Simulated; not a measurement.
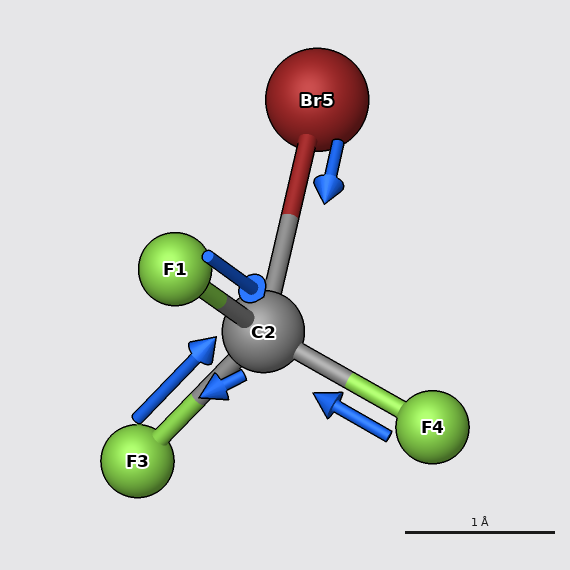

Arrows show the forces on the atoms, 0.4 Å of arrow for 1 eV/Å; forces under a tenth of the largest aren't drawn. Level of theory: PBE0-D4/def2-TZVPP.

Question: Along which bond is the force strongest?

Answer: C2–F3, now 1.372 Å: the forces pull its atoms together, so a first step downhill shortens it.

List the force components in the frame of the picture (x right, y up, z towards the viewer), in eV/Å.

```json
{"atom": "F1", "Fx": "0.96", "Fy": "−0.70", "Fz": "−1.80"}
{"atom": "C2", "Fx": "−0.78", "Fy": "−0.40", "Fz": "0.17"}
{"atom": "F3", "Fx": "1.36", "Fy": "1.40", "Fz": "1.08"}
{"atom": "F4", "Fx": "−1.30", "Fy": "0.75", "Fz": "−0.28"}
{"atom": "Br5", "Fx": "−0.24", "Fy": "−1.06", "Fz": "0.83"}
```

Run time: the PBE0-D4/def2-TZVPP run behind this (5 atoms in its input) needed 2 s on 8 threads (processor not recorded). The program was a development build.
